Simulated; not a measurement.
# The band structure of 1T-SnS₂ bilayer in an electric field

1T-SnS₂ bilayer; a = 3.666 Å in the plane. Computed with PBE (a plane-wave cutoff of 420 eV and 18 × 18 × 1 k-points). The field stands at right angles to the layer. Each panel has its zero at its own valence-band top.

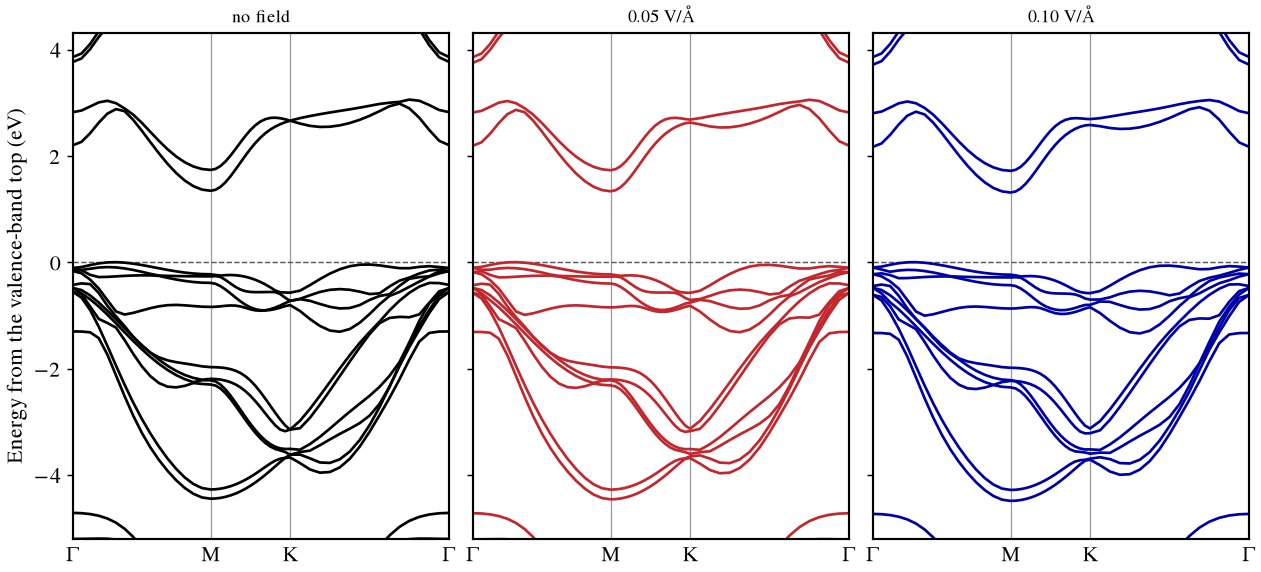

```
   field  gap on the path (eV)  smallest vertical gap (eV)                                     valence top  conduction bottom
no field                  1.34                        1.57  between Γ and M (about 31 % of the way from Γ)                  M
0.05 V/Å                  1.33                        1.56  between Γ and M (about 31 % of the way from Γ)                  M
0.10 V/Å                  1.31                        1.55  between Γ and M (about 31 % of the way from Γ)                  M
```

The gap on this path is largest with no field, 1.34 eV, and smallest with 0.10 V/Å, 1.31 eV. PBE as a rule gives too small a gap, so the measured one is probably larger. Spin–orbit coupling is left out.

What the underlying runs cost (PBE-D3(BJ), SnS2, 6 atoms, k-mesh 18×18×1, cutoff 420 eV), all on 4 threads of Arm Neoverse V1, shared host:

| run | runs | wall time |
| --- | --- | --- |
| SCF, bands and DOS | 1 | 29 s |
| SCF and bands | 2 | 19 s each |
